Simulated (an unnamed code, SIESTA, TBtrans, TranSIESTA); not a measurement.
# Green-function transport: Al chain with an O atom bridging one bond (relaxed at zero bias, lead layers held), part 4 of 5

Aim: how much does the transmission of Al chain with an O atom bridging one bond (relaxed at zero bias, lead layers held) hang on the level of theory? The current runs along the third cell vector; the first and last atoms are layers of the leads.

SIESTA 5.4.2, the unnamed code, TranSIESTA 5.4.2 and TBtrans 5.4.2; PBE, numerical atomic orbitals (DZP), PseudoDojo norm-conserving files converted to PSML; other levels are named step by step (the session's first sound run).

So far, transmission at the Fermi level: step 3 (the same cell by plane waves, PBE) 3.3e-4; step 6 (TBtrans, PBE PseudoDojo norm-conserving, case PBE, DZP) 0.00957. Also open channels of the lead: step 6 2.00.

## (7) Self-consistent junction, 0 V, case periodic cell

This step: PBE, numerical atomic orbitals (DZP), PseudoDojo norm-conserving files converted to PSML; periodic run of the junction (SIESTA 5.4.2).

Changed here: periodic cell. A periodic run needs no contour and no self-energies in its cycle; at zero bias it agrees with the open one where the leads screen well.

File DEV.fdf:

```
SystemLabel DEV
NumberOfAtoms 13
NumberOfSpecies 2
%block ChemicalSpeciesLabel
  1 13 Al
  2 8 O
%endblock ChemicalSpeciesLabel
LatticeConstant 1.0 Ang
%block LatticeVectors
  9.000000 0.000000 0.000000
  0.000000 9.000000 0.000000
  0.000000 0.000000 29.000000
%endblock LatticeVectors
AtomicCoordinatesFormat Ang
%block AtomicCoordinatesAndAtomicSpecies
  4.500000 4.500000 1.200000 1
  4.500000 4.500000 3.600000 1
  4.500000 4.500000 6.000000 1
  4.500000 4.500000 8.400000 1
  4.165775 4.500000 10.785714 1
  3.740552 4.499998 13.285010 1
  5.042047 4.499996 14.501866 2
  3.740151 4.500000 15.718018 1
  4.161304 4.500000 18.216467 1
  4.500000 4.500000 20.600000 1
  4.500000 4.500000 23.000000 1
  4.500000 4.500000 25.400000 1
  4.500000 4.500000 27.800000 1
%endblock AtomicCoordinatesAndAtomicSpecies
XC.Functional GGA
XC.Authors PBE
PAO.BasisSize DZP
PAO.EnergyShift 0.01 Ry
PAO.SplitNorm 0.15
Mesh.Cutoff 300 Ry
ElectronicTemperature 300 K
Spin non-polarized
MaxSCFIterations 200
SCF.MustConverge true
SCF.DM.Tolerance 0.0001
SCF.H.Tolerance 0.001 eV
SCF.Mixer.Method Pulay
SCF.Mixer.Weight 0.1
SCF.Mixer.History 10
WriteMullikenPop 1
%block kgrid.MonkhorstPack
  1 0 0 0.0
  0 1 0 0.0
  0 0 6 0.0
%endblock kgrid.MonkhorstPack
%block TS.Elecs
  Left
  Right
%endblock TS.Elecs
%block TS.Elec.Left
  HS ELEC.TSHS
  DM-init bulk
  chemical-potential Left
  semi-inf-direction -A3
  electrode-position 1
  bulk true
  Eta 0.0001 eV
  Out-of-core true
  tbt.Out-of-core false
%endblock TS.Elec.Left
%block TS.Elec.Right
  HS ELEC.TSHS
  DM-init bulk
  chemical-potential Right
  semi-inf-direction +A3
  electrode-position end -1
  bulk true
  Eta 0.0001 eV
  Out-of-core true
  tbt.Out-of-core false
%endblock TS.Elec.Right
%block TS.ChemPots
  Left
  Right
%endblock TS.ChemPots
%block TS.ChemPot.Left
  mu V/2
  contour.eq
    begin
      C-Left
      T-Left
    end
%endblock TS.ChemPot.Left
%block TS.Contour.C-Left
  part circle
  from -40.0 eV + V/2 to -10 kT + V/2
  points 25
  method g-legendre
%endblock TS.Contour.C-Left
%block TS.Contour.T-Left
  part tail
  from prev to inf
  points 10
  method g-fermi
%endblock TS.Contour.T-Left
%block TS.ChemPot.Right
  mu -V/2
  contour.eq
    begin
      C-Right
      T-Right
    end
%endblock TS.ChemPot.Right
%block TS.Contour.C-Right
  part circle
  from -40.0 eV - V/2 to -10 kT - V/2
  points 25
  method g-legendre
%endblock TS.Contour.C-Right
%block TS.Contour.T-Right
  part tail
  from prev to inf
  points 10
  method g-fermi
%endblock TS.Contour.T-Right
TS.Elecs.Neglect.Principal true
TS.Contours.Eq.Pole 2.5 eV
%block TS.Contours.nEq
  neq
%endblock TS.Contours.nEq
%block TS.Contour.nEq.neq
  part line
  from -|V|/2 - 5 kT to |V|/2 + 5 kT
  delta 0.02 eV
  method mid-rule
%endblock TS.Contour.nEq.neq
SaveElectrostaticPotential true
DM.UseSaveDM true
SolutionMethod diagon
TS.HS.Save true
```

Started as:

```bash
$ OMP_NUM_THREADS=1 mpirun -n 2 siesta DEV.fdf > periodic.scf0.out
```

The log of the run:

```text
[...]
initatomlists: Number of atoms, orbitals, and projectors:     13   169   229
siesta: k-grid: Number of k-points = 4
Attempting to read DM from file... Failed...
InitMesh: MESH = 96 x 96 x 320 = 2949120
[...]
iscf     Eharris(eV)        E_KS(eV)     FreeEng(eV)     dDmax    Ef(eV) dHmax(eV)
[...]
scf:   14    -1182.117724    -1182.117638    -1182.183258  0.003163 -3.870097  0.004136
   scf:   15    -1182.117650    -1182.117645    -1182.183260  0.000376 -3.870760  0.003871
   scf:   16    -1182.117621    -1182.117635    -1182.183263  0.000230 -3.871499  0.002508
   scf:   17    -1182.117635    -1182.117635    -1182.183264  0.000053 -3.871651  0.000498
[...]
SCF Convergence by DM+H criterion
max |DM_out - DM_in|         :     0.0000526409
max |H_out - H_in|      (eV) :     0.0004976989
SCF cycle converged after 17 iterations
siesta:         Total =   -1182.117635
siesta:         Fermi =      -3.871651
dhscf: Vacuum level (max, mean) =    0.467730   -0.013349 eV
Job completed
```

Counted from each run's Fermi level, the end layer's on-site energies lie 0.027 eV from those of the bulk electrode, a small step on average.

## (8) Transmission at zero bias, case periodic cell

This step: PBE, numerical atomic orbitals (DZP), PseudoDojo norm-conserving files converted to PSML; Hamiltonian of the periodic cell between leads' self-energies (TBtrans 5.4.2).

File TBT.fdf:

```
TS.Voltage 0 eV
TBT.HS DEV.TSHS
%block TBT.k
  1 0 0 0.0
  0 1 0 0.0
  0 0 1 0.0
%endblock TBT.k
%block TBT.Contour.line
  from -2.0125 eV to 2.0125 eV
  delta 0.025 eV
  method mid-rule
%endblock TBT.Contour.line
TBT.T.Bulk true
TBT.DOS.Gf true
TBT.T.Eig 3
TBT.Elecs.Eta 0.0001 eV
TBT.DOS.A true
TBT.Current.Orb true
%include DEV.fdf
```

Started as:

```bash
$ OMP_NUM_THREADS=1 mpirun -n 2 tbtrans TBT.fdf > periodic.tbt0.out
```

The log of the run:

```text
[set-up: chosen lines alone; mixer, timer, moment and ruler lines and repeats of a warning are left out throughout]
                           *  WELCOME TO TBtrans  *
reinit: Reading from file TBT.fdf
reinit: System Label: DEV
tbt: Number of transport k-points = 1
tbt: Electronic temperature (reference)             =  300.0000 K
tbt: No applied bias
tbt:           >> Electrodes <<
tbt: >> Left
tbt:   Chemical shift                               =    0.000000 eV
tbt:   Electronic temperature                       =  300.000000 K
[...]
tbt:   Chemical shift                               =    0.000000 eV
tbt:   Electronic temperature                       =  300.000000 K
tbt:   Electrode self-energy imaginary Eta          =  0.1000E-03 eV
ts:              >> TBtrans contour <<
 Left principal cell is perfect!
 Right principal cell is perfect!
Region (5): [A]-device
  [ 5 -- 9 ]
  [ 1 -- 4 ]
  [ 5 -- 9 ]
  [ 10 -- 13 ]
  [ 5 -- 9 ]
Region (2): [TRI] device region
tbt: Estimated file size of DEV.TBT.nc: 2.752 MB
[...]
Currents (ensure entire Fermi function window):
Left -> Right, V [V] / I [A]:  0.00000     V /  0.00000     A
Left -> Right, V [V] / P [W]:  0.00000     V /  0.00000     W
```

One spin; set to 0 where a lead has no channel. Table of transmission by energy, zero at the Fermi level:

```
energy (eV)  transmission
    -2.0000         0.162
    -1.7500         0.130
    -1.5000        0.0808
    -1.2500             0
    -1.0000             0
    -0.7500             0
    -0.5000             0
    -0.2500        0.0165
     0.0000       0.00916
     0.2500        4.2e-4
     0.5000        0.0336
     0.7500          1.01
     1.0000         0.648
     1.2500         0.952
     1.5000          1.20
     1.7500          1.45
     2.0000          1.69
```

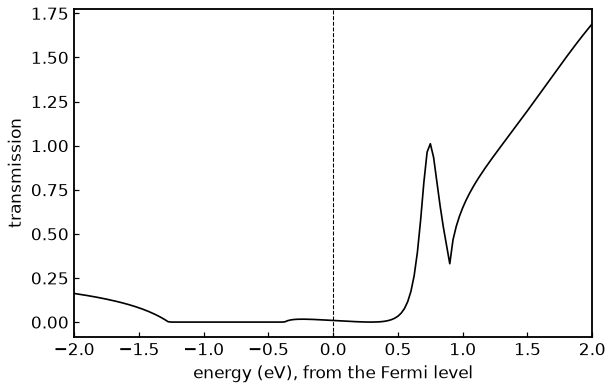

Transmission, plotted against energy.

The conductance is 0.00914 G0, 4.1 % under that of the case PBE, DZP. The largest eigenchannels at the Fermi level pass 0.0069 and 0.0023. The thermopower is positive, since T(E) falls through the Fermi level.

## (9) Self-consistent junction, 0 V, case basis TZP

This step: PBE, numerical atomic orbitals (TZP), PseudoDojo norm-conserving files converted to PSML; open system by non-equilibrium Green functions (TranSIESTA 5.4.2).

Changed here: basis TZP. A smaller basis is cheaper as a rule and a larger one more complete; the conductance shows what that is worth. The electrode was run again at this level first.

DEV.fdf: that of step 7 with these lines changed.

```diff
@@ -31,3 +31,3 @@
 XC.Authors PBE
-PAO.BasisSize DZP
+PAO.BasisSize TZP
 PAO.EnergyShift 0.01 Ry
@@ -39,4 +39,6 @@
 SCF.MustConverge true
-SCF.DM.Tolerance 0.0001
-SCF.H.Tolerance 0.001 eV
+SCF.DM.Tolerance 0.002
+SCF.H.Tolerance 0.03 eV
+TS.SCF.DM.Tolerance 0.0001
+TS.SCF.H.Tolerance 2.205e-04 Ry
 SCF.Mixer.Method Pulay
@@ -133,3 +135,5 @@
 DM.UseSaveDM true
-SolutionMethod diagon
-TS.HS.Save true
+SolutionMethod transiesta
+TS.Voltage 0 eV
+TS.SCF.dQ.Converge false
+TS.Contours.nEq.Eta 0.005 eV
```

Started as:

```bash
$ OMP_NUM_THREADS=1 mpirun -n 2 siesta DEV.fdf > tzp.scf0.out
```

The log of the run:

```text
[...]
initatomlists: Number of atoms, orbitals, and projectors:     13   221   229
siesta: k-grid: Number of k-points = 4
ts: Voltage                                         =    0.0000 Volts
Attempting to read DM, EDM from TSDE file... Failed...
Attempting to read DM from file... Failed...
InitMesh: MESH = 96 x 96 x 320 = 2949120
[...]
iscf     Eharris(eV)        E_KS(eV)     FreeEng(eV)     dDmax    Ef(eV) dHmax(eV)
[...]
ts-scf:   10    -1426.831284    -1427.123919    -1427.123919  0.010257 -4.011141  0.100764
[...]
ts-q:    16.713    10.709     1.283    10.709     1.283 -0.114E-01
ts-scf:   13    -1427.289543    -1427.287981    -1427.287981  0.000077 -4.011141  0.001281
[...]
SCF Convergence by DM+H criterion
max |DM_out - DM_in|         :     0.0000772010
max |H_out - H_in|      (eV) :     0.0012814632
     Q(TS) - Q(dev)          :    -0.0113943971
SCF cycle converged after 13 iterations
Total charge                  [Q]  :     41.98861
Excess charge                [dQ]  : -1.13944E-02
siesta:         Total =   -1182.203269
siesta:         Fermi =      -4.011141
dhscf: Vacuum level (max, mean) =    0.312788   -0.153141 eV
Job completed
```

The open region is not held to a fixed charge; it ends 0.011 electron under neutrality, which is small.

## (10) T(E) at 0 V, case basis TZP

This step: PBE, numerical atomic orbitals (TZP), PseudoDojo norm-conserving files converted to PSML; open system by non-equilibrium Green functions (TBtrans 5.4.2).

TBT.fdf: that of step 8 with these lines changed.

```diff
@@ -1,3 +1,2 @@
 TS.Voltage 0 eV
-TBT.HS DEV.TSHS
 %block TBT.k
```

Started as:

```bash
$ OMP_NUM_THREADS=1 mpirun -n 2 tbtrans TBT.fdf > tzp.tbt0.out
```

The log of the run:

```text
[set-up: chosen lines alone; mixer, timer, moment and ruler lines and repeats of a warning are left out throughout]
                           *  WELCOME TO TBtrans  *
reinit: Reading from file TBT.fdf
reinit: System Label: DEV
tbt: Number of transport k-points = 1
tbt: Electronic temperature (reference)             =  300.0000 K
tbt: No applied bias
tbt:           >> Electrodes <<
tbt: >> Left
tbt:   Chemical shift                               =    0.000000 eV
tbt:   Electronic temperature                       =  300.000000 K
[...]
tbt:   Chemical shift                               =    0.000000 eV
tbt:   Electronic temperature                       =  300.000000 K
tbt:   Electrode self-energy imaginary Eta          =  0.1000E-03 eV
ts:              >> TBtrans contour <<
 Left principal cell is perfect!
 Right principal cell is perfect!
Region (5): [A]-device
  [ 5 -- 9 ]
  [ 1 -- 4 ]
  [ 5 -- 9 ]
  [ 10 -- 13 ]
  [ 5 -- 9 ]
Region (2): [TRI] device region
tbt: Estimated file size of DEV.TBT.nc: 4.622 MB
[...]
Currents (ensure entire Fermi function window):
Left -> Right, V [V] / I [A]:  0.00000     V /  0.00000     A
Left -> Right, V [V] / P [W]:  0.00000     V /  0.00000     W
```

One spin; set to 0 where a lead has no channel. Transmission against energy, zero at the Fermi level:

```
energy (eV)  transmission
    -2.0000         0.151
    -1.7500         0.123
    -1.5000        0.0791
    -1.2500             0
    -1.0000             0
    -0.7500             0
    -0.5000             0
    -0.2500        0.0179
     0.0000       0.00980
     0.2500        9.2e-5
     0.5000        0.0680
     0.7500         0.993
     1.0000         0.696
     1.2500         0.989
     1.5000          1.23
     1.7500          1.48
     2.0000          1.70
```

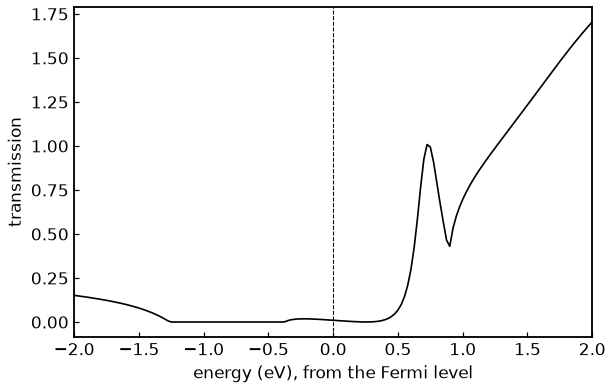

Transmission, plotted against energy.

The conductance is 0.00976 G0, 2.4 % over that of the case PBE, DZP. The largest eigenchannels at the Fermi level pass 0.0074 and 0.0024. The thermopower is positive, since T(E) falls through the Fermi level. By hand: Mott's formula S = −(π²k²T/3e) d ln T/dE has the factor 7.33 µV/K × eV at 300 K; T(−0.05 eV) = 0.01231 and T(+0.05 eV) = 0.007242 give a slope of -5.31 per eV and S ≈ 38.9 µV/K, against 37.0 from the full integral.

## (11) Self-consistent junction, 0 V, case basis SZP

This step: PBE, numerical atomic orbitals (SZP), PseudoDojo norm-conserving files converted to PSML; open system by non-equilibrium Green functions (TranSIESTA 5.4.2).

Changed here: basis SZP. A smaller basis is cheaper as a rule and a larger one more complete; the conductance shows what that is worth. The electrode was run again at this level first.

DEV.fdf: that of step 9 with these lines changed.

```diff
@@ -31,3 +31,3 @@
 XC.Authors PBE
-PAO.BasisSize TZP
+PAO.BasisSize SZP
 PAO.EnergyShift 0.01 Ry
```

Started as:

```bash
$ OMP_NUM_THREADS=1 mpirun -n 2 siesta DEV.fdf > szp.scf0.out
```

The log of the run:

```text
[...]
initatomlists: Number of atoms, orbitals, and projectors:     13   117   229
siesta: k-grid: Number of k-points = 4
ts: Voltage                                         =    0.0000 Volts
Attempting to read DM, EDM from TSDE file... Failed...
Attempting to read DM from file... Failed...
InitMesh: MESH = 96 x 96 x 320 = 2949120
[...]
iscf     Eharris(eV)        E_KS(eV)     FreeEng(eV)     dDmax    Ef(eV) dHmax(eV)
[...]
ts-scf:    9    -1413.881636    -1413.892909    -1413.892909  0.000350 -4.418286  0.005856
[...]
ts-q:    16.853    10.916     1.113    10.916     1.113 -0.625E-02
ts-scf:   12    -1413.894646    -1413.894588    -1413.894588  0.000044 -4.418286  0.000458
[...]
SCF Convergence by DM+H criterion
max |DM_out - DM_in|         :     0.0000437543
max |H_out - H_in|      (eV) :     0.0004575297
     Q(TS) - Q(dev)          :    -0.0062518750
SCF cycle converged after 12 iterations
Total charge                  [Q]  :     41.99375
Excess charge                [dQ]  : -6.25187E-03
siesta:         Total =   -1178.893120
siesta:         Fermi =      -4.418286
dhscf: Vacuum level (max, mean) =    0.224775   -0.099615 eV
Job completed
```

The open region is not held to a fixed charge; it ends 0.0063 electron under neutrality, which is small.

## (12) T(E) at 0 V, case basis SZP

This step: PBE, numerical atomic orbitals (SZP), PseudoDojo norm-conserving files converted to PSML; open system by non-equilibrium Green functions (TBtrans 5.4.2).

TBT.fdf is that of step 10.

Started as:

```bash
$ OMP_NUM_THREADS=1 mpirun -n 2 tbtrans TBT.fdf > szp.tbt0.out
```

The log of the run:

```text
[set-up: chosen lines alone; mixer, timer, moment and ruler lines and repeats of a warning are left out throughout]
                           *  WELCOME TO TBtrans  *
reinit: Reading from file TBT.fdf
reinit: System Label: DEV
tbt: Number of transport k-points = 1
tbt: Electronic temperature (reference)             =  300.0000 K
tbt: No applied bias
tbt:           >> Electrodes <<
tbt: >> Left
tbt:   Chemical shift                               =    0.000000 eV
tbt:   Electronic temperature                       =  300.000000 K
[...]
tbt:   Chemical shift                               =    0.000000 eV
tbt:   Electronic temperature                       =  300.000000 K
tbt:   Electrode self-energy imaginary Eta          =  0.1000E-03 eV
ts:              >> TBtrans contour <<
 Left principal cell is perfect!
 Right principal cell is perfect!
Region (5): [A]-device
  [ 5 -- 9 ]
  [ 1 -- 4 ]
  [ 5 -- 9 ]
  [ 10 -- 13 ]
  [ 5 -- 9 ]
Region (2): [TRI] device region
tbt: Estimated file size of DEV.TBT.nc: 1.358 MB
[...]
Currents (ensure entire Fermi function window):
Left -> Right, V [V] / I [A]:  0.00000     V /  0.00000     A
Left -> Right, V [V] / P [W]:  0.00000     V /  0.00000     W
```

One spin; set to 0 where a lead has no channel. The transmission by energy, zero at the Fermi level:

```
energy (eV)  transmission
     -2.000        0.0717
     -1.500        0.0398
     -1.000             0
     -0.500             0
      0.000        0.0190
      0.500         0.120
      0.675         0.999
      1.000         0.710
      1.500          1.18
      2.000          1.65
```

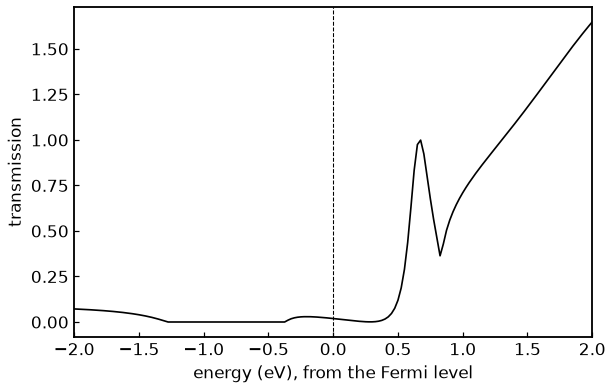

Transmission against energy.

The conductance is 0.0189 G0, 2.0 times that of the case PBE, DZP. The largest eigenchannels at the Fermi level pass 0.014 and 0.0050. The thermopower is positive, since T(E) falls through the Fermi level. The density of states has a one-point peak at -0.55 eV that leaves no mark in T(E): a state that the leads don't reach. Once a bias window covers it, its filling is not fixed by the method. By hand: Mott's formula S = −(π²k²T/3e) d ln T/dE has the factor 7.33 µV/K × eV at 300 K; T(−0.05 eV) = 0.02264 and T(+0.05 eV) = 0.01517 give a slope of -4.00 per eV and S ≈ 29.3 µV/K, against 28.2 from the full integral.

## (13) Self-consistent junction, 0 V, case basis SZ

This step: PBE, numerical atomic orbitals (SZ), PseudoDojo norm-conserving files converted to PSML; open system by non-equilibrium Green functions (TranSIESTA 5.4.2).

Changed here: basis SZ. A smaller basis is cheaper as a rule and a larger one more complete; the conductance shows what that is worth. The electrode was run again at this level first.

DEV.fdf: that of step 11 with these lines changed.

```diff
@@ -31,3 +31,3 @@
 XC.Authors PBE
-PAO.BasisSize SZP
+PAO.BasisSize SZ
 PAO.EnergyShift 0.01 Ry
```

Started as:

```bash
$ OMP_NUM_THREADS=1 mpirun -n 2 siesta DEV.fdf > sz.scf0.out
```

The log of the run:

```text
[...]
initatomlists: Number of atoms, orbitals, and projectors:     13    52   229
siesta: k-grid: Number of k-points = 4
ts: Voltage                                         =    0.0000 Volts
Attempting to read DM, EDM from TSDE file... Failed...
Attempting to read DM from file... Failed...
InitMesh: MESH = 96 x 96 x 320 = 2949120
[...]
iscf     Eharris(eV)        E_KS(eV)     FreeEng(eV)     dDmax    Ef(eV) dHmax(eV)
[...]
ts-scf:    9    -1404.681812    -1404.694217    -1404.694217  0.000641 -4.562473  0.014212
[...]
ts-q:    16.777    10.860     1.168    10.860     1.169 -0.255E-01
ts-scf:   12    -1404.708884    -1404.706490    -1404.706490  0.000074 -4.562473  0.000865
[...]
SCF Convergence by DM+H criterion
max |DM_out - DM_in|         :     0.0000741923
max |H_out - H_in|      (eV) :     0.0008650127
     Q(TS) - Q(dev)          :    -0.0255367862
SCF cycle converged after 12 iterations
Total charge                  [Q]  :     41.97446
Excess charge                [dQ]  : -2.55368E-02
siesta:         Total =   -1175.670209
siesta:         Fermi =      -4.562473
dhscf: Vacuum level (max, mean) =    0.232416   -0.083950 eV
Job completed
```

The open region is not held to a fixed charge; it ends 0.025 electron under neutrality, which is small.

(Continued in part 5 of 5.)

[Logs are printed without paths, hosts, clocks, repeated set-up lines and the standing remarks that a program may print on its own settings, such as how far it seeks lower states.]

[Hosts, paths, dates, database ids (printed as entryN), source tags and the programs' standing remarks are cut or masked in the printed files.]

[The hand estimate by Mott's formula is printed only where it lies within 25 % of the full integral.]
